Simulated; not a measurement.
# H2O2Sn···HCl: what the fields show

The calculation's input:

```
crystal:
  periodic: [false, false, false]
  atoms:
    - { symbol: Sn, position_ang: [0.0, 0.0, 0.0] }
    - { symbol: Cl, position_ang: [1.5152, 0.0, 2.1251] }
    - { symbol: H, position_ang: [1.9164, 0.0, 0.3021] }
    - { symbol: O, position_ang: [-0.9232, 1.5994, -0.6527] }
    - { symbol: H, position_ang: [-1.881, 1.3686, -0.8751] }
    - { symbol: O, position_ang: [-0.9232, -1.5994, -0.6527] }
    - { symbol: H, position_ang: [-1.3778, -2.065, 0.1197] }
basis:
  gaussian: { orbitals: def2-SVP }
hamiltonian:
  xc: hf
relax:
  f_tol: 0.15
  max_steps: 25
  restrain:
    - { distance: [1, 2], at: 1.37, k: 30.0 }
    - { distance: [0, 1], at: 3.61, k: 30.0 }
    - { distance: [0, 2], at: 2.94, k: 30.0 }
output:
  orbitals: {}
```

Launched as:

```sh
dft run input.yaml --threads 1 --pin off --max-ram 2048MiB --backend cpu --events-out ev --progress --plain --runs-dir out
```

The fields are those of the run's last geometry, not of the input's.

Core potentials replace the inner electrons of Sn; not at a stationary point (largest force 1.6 eV/Å).

Computed with an electronic-structure code, RHF/def2-SVP.

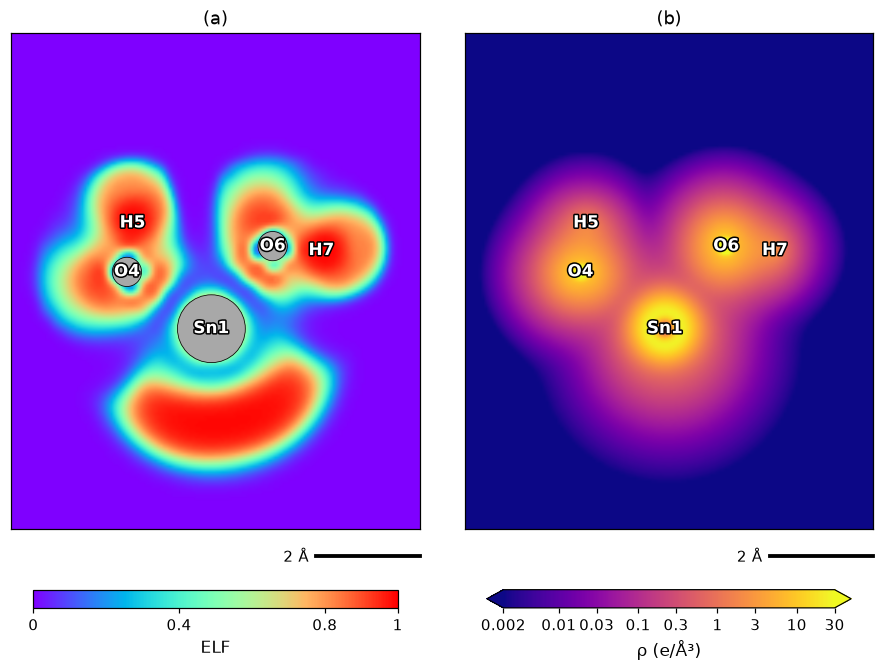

Figure 1. (a) electron localisation function; (b) electron density on the plane of atoms Sn1, O6 and H7. Grey discs cover the atomic cores in the ELF map.

Question: Read the bonding off the picture.

Answer:
- The plane passes through Sn, O and H nuclei.
- Sn–O (1.96 Å): the density is about 0.73 e/Å³ at the midpoint; the ELF peaks at about 0.85 in the valence shell of O, 0.6 Å from its nucleus, and drops to about 0.10 between the two atoms.
- O–H (0.94 Å): the density is about 3.8 e/Å³ at the midpoint; the ELF climbs to about 1 towards the hydrogen, as it does in any bond to H; an ordinary covalent bond to hydrogen.
- The ELF also peaks beside O4 and O6, away from the bonds: lone-pair regions.

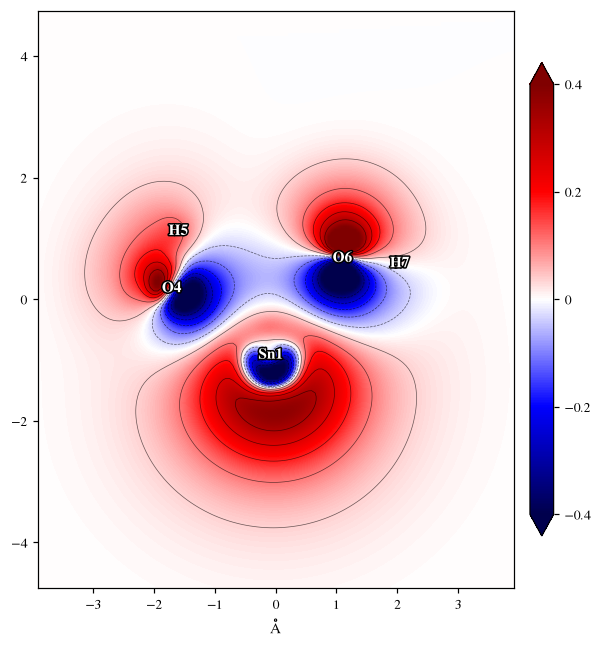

Figure 2. The HOMO on the plane of atoms Sn1, O6 and H7 (values in Å⁻³ᐟ²; the overall sign is arbitrary).

Question: What is the character of this orbital?

Answer: It lies mainly on Sn1 (about 70 %), O6 (about 15 %) and O4 (about 10 %). Its energy is −9.90 eV.

Run time: the run behind this (7 atoms in its input) took 40 s on one thread of Arm Neoverse V1, with a peak memory of 0.17 GiB. The host was shared with other jobs. The program was a development build.
